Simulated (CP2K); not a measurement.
**CH5AlOSi (SMILES [CH2]1O[SiH2][AlH]1): GFN1-xTB**

Aim: the vertical ionisation energy of CH5AlOSi at GFN1-xTB, from 2 runs. 

The calculation is run with CP2K 2026.2.

6 further runs of the same task are left out: 3 that didn't finish, 3 set aside as unsound or not needed.

## 1. Starting point

CH5AlOSi has 9 atoms, charge 0, and is taken as a singlet. SMILES: `[CH2]1O[SiH2][AlH]1`. Geometry: relaxed at PBE0-D4/def2-TZVP.

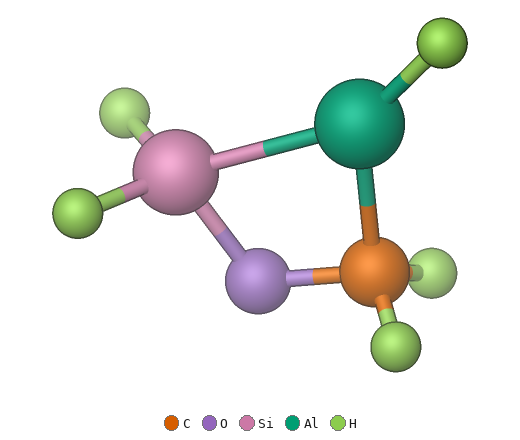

The structure, seen from a chosen angle (carbon orange, oxygen purple, silicon pink, aluminium teal, hydrogen green).

## 2. A single-point energy at GFN1-xTB

File mol.inp:

```
&GLOBAL
  PROJECT mol
  RUN_TYPE ENERGY
  PRINT_LEVEL MEDIUM
&END GLOBAL

&FORCE_EVAL
  METHOD Quickstep
  &DFT
    CHARGE 0
    MULTIPLICITY 1
    ! Quickstep
    &QS
      METHOD XTB
      EPS_DEFAULT 1.0E-10
      &XTB
        GFN_TYPE 1
        CHECK_ATOMIC_CHARGES F
      &END XTB
    &END QS
    ! isolated system
    &POISSON
      PERIODIC NONE
      POISSON_SOLVER ANALYTIC
    &END POISSON
    ! SCF settings
    &SCF
      SCF_GUESS ATOMIC
      EPS_SCF 1.0E-06
      MAX_SCF 80
      ADDED_MOS 4
      &DIAGONALIZATION
        ALGORITHM STANDARD
      &END DIAGONALIZATION
      &MIXING
        METHOD BROYDEN_MIXING
        ALPHA 0.3
        NBUFFER 8
      &END MIXING
      &SMEAR ON
        METHOD FERMI_DIRAC
        ELECTRONIC_TEMPERATURE [K] 300
      &END SMEAR
    &END SCF
    ! extra output
    &PRINT
      &MOMENTS
        PERIODIC F
        REFERENCE COM
        MAX_MOMENT 1
      &END MOMENTS
      &MO ON
        ENERGIES T
        OCCUPATION_NUMBERS T
        NDIGITS 6
        &EACH
          QS_SCF 0
        &END EACH
        ADD_LAST NUMERIC
      &END MO
      &HIRSHFELD OFF
      &END HIRSHFELD
    &END PRINT
  &END DFT
  ! structure
  &SUBSYS
    ! box in angstrom
    &CELL
      ABC [angstrom] 20 20.5 19.7
      PERIODIC NONE
    &END CELL
    &COORD
      C     -0.309900     1.022500    -0.653500
      O      0.621100    -0.021300    -1.022900
      Si     0.767800    -1.223900     0.135800
      Al    -0.858800     0.279300     1.121100
      H     -1.090200     1.097600    -1.420100
      H      0.213300     1.986000    -0.643000
      H      2.177700    -1.338300     0.615000
      H      0.422400    -2.560600    -0.433300
      H     -1.855100     0.712400     2.283700
    &END COORD
    &TOPOLOGY
      &CENTER_COORDINATES
      &END CENTER_COORDINATES
    &END TOPOLOGY
  &END SUBSYS
&END FORCE_EVAL
```

The run is started by

```
$ OMP_NUM_THREADS=1 cp2k.psmp -i mol.inp -o mol.out
```

What it wrote:

```text
CP2K| version string:                                       CP2K version 2026.2
[...]
 GLOBAL| Method name                                                        CP2K
[...]
 GLOBAL| Run type                                                         ENERGY
[...]
                             - Atoms:                                          9
[...]
                             - Spherical basis functions:                     36
[...]
 Number of electrons:                                                         22
[...]
     1 NoMix/Diag. 0.30E+00    0.0     0.84153006       -12.5155047635 -1.25E+01
[...]
    49 Broy./Diag. 0.30E+00    0.0     0.00000077       -12.6460404556 -1.30E-07
  *** SCF run converged in    49 steps ***
[...]
  Fermi energy:                                                -0.26422234409799
[...]
 TB_DIPOLE| Moment [Debye]         -0.77811479      -0.32776337       1.70969314
 TB_DIPOLE| Derivative [a.u.]       0.00000000       0.00000000       0.00000000
[...]
 ENERGY| Total FORCE_EVAL ( QS ) energy [hartree]            -12.646040455633859
[...]
```

It took 0.3 s on 1 thread of Arm Neoverse V2, shared host.

## 3. The doublet cation at the same level

File gas.inp:

```
&GLOBAL
  PROJECT_NAME gas
  RUN_TYPE ENERGY
  PRINT_LEVEL MEDIUM
&END
&FORCE_EVAL
  METHOD QUICKSTEP
  &DFT
    CHARGE 1
    MULTIPLICITY 2
    UNRESTRICTED_KOHN_SHAM T
    &QS
      METHOD XTB
      EPS_DEFAULT 1.0E-10
      &XTB
        GFN_TYPE 1
        CHECK_ATOMIC_CHARGES F
      &END
    &END
    &POISSON
      PERIODIC NONE
      POISSON_SOLVER ANALYTIC
    &END
    &SCF
      SCF_GUESS ATOMIC
      EPS_SCF 1.0E-06
      MAX_SCF 80
      ADDED_MOS 4
      &DIAGONALIZATION
        ALGORITHM STANDARD
      &END
      &MIXING
        METHOD BROYDEN_MIXING
        ALPHA 0.3
        NBUFFER 8
      &END
      &SMEAR ON
        METHOD FERMI_DIRAC
        ELECTRONIC_TEMPERATURE [K] 300
        FIXED_MAGNETIC_MOMENT 1.0
      &END
    &END
    &PRINT
      &MOMENTS
        PERIODIC F
        REFERENCE COM
        MAX_MOMENT 1
      &END
      &MO ON
        ENERGIES T
        OCCUPATION_NUMBERS T
        NDIGITS 6
        &EACH
          QS_SCF 0
        &END
        ADD_LAST NUMERIC
      &END
      &HIRSHFELD OFF
      &END
    &END
  &END
  &SUBSYS
    &CELL
      ABC 20 20.5 19.7
      PERIODIC NONE
    &END
    &COORD
      C     -0.309900     1.022500    -0.653500
      O      0.621100    -0.021300    -1.022900
      Si     0.767800    -1.223900     0.135800
      Al    -0.858800     0.279300     1.121100
      H     -1.090200     1.097600    -1.420100
      H      0.213300     1.986000    -0.643000
      H      2.177700    -1.338300     0.615000
      H      0.422400    -2.560600    -0.433300
      H     -1.855100     0.712400     2.283700
    &END
    &TOPOLOGY
      &CENTER_COORDINATES
      &END
    &END
  &END
&END
```

The run is started by

```
$ OMP_NUM_THREADS=1 cp2k.psmp -i gas.inp -o gas.out
```

What it wrote:

```text
CP2K| version string:                                       CP2K version 2026.2
[...]
 GLOBAL| Method name                                                        CP2K
[...]
 GLOBAL| Run type                                                         ENERGY
[...]
                             - Atoms:                                          9
[...]
                             - Spherical basis functions:                     36
[...]
 Number of electrons:                                                         11
[...]
     1 NoMix/Diag. 0.30E+00    0.0     0.71956001       -12.0018738257 -1.20E+01
[...]
    66 Broy./Diag. 0.30E+00    0.0     0.00000098       -12.1761759236 -9.72E-07
  *** SCF run converged in    66 steps ***
[...]
  Fermi energy:                                                -0.52473657985843
[...]
 TB_DIPOLE| Moment [Debye]         -1.01129505      -0.68954277       2.53302412
 TB_DIPOLE| Derivative [a.u.]       0.00000000       0.00000000       0.00000000
[...]
 ENERGY| Total FORCE_EVAL ( QS ) energy [hartree]            -12.176175923590183
[...]
```

Wall time 0.36 s (1 thread of Arm Neoverse V2, shared host).

## 4. Summary of results

Level: GFN1-xTB.

| quantity | value |
| --- | --- |
| singlet CH5AlOSi: total energy | -12.64604 Eh |
| singlet CH5AlOSi: dipole moment (from atomic charges alone) | 1.91 D |
| singlet CH5AlOSi: HOMO energy | -10.06 eV |
| singlet CH5AlOSi: LUMO energy | -6.29 eV |
| singlet CH5AlOSi: HOMO–LUMO gap | 3.76 eV |
| singlet CH5AlOSi: dispersion energy | -6.94 kJ/mol |
| doublet cation: total energy | -12.17618 Eh |
| doublet cation: HOMO energy (highest over α and β) | -15.51 eV |
| doublet cation: LUMO energy (lowest over α and β) | -15.51 eV |
| doublet cation: dispersion energy | -6.94 kJ/mol |
| vertical ionisation energy (to the doublet cation) | 12.786 eV |

Removing an electron at fixed nuclei costs 12.79 eV (295 kcal/mol). No empirical shift is applied, and without it xTB methods put this difference several eV too high. The dipole (singlet CH5AlOSi) comes from point charges on the atoms alone, without atomic dipoles, so it is partial.
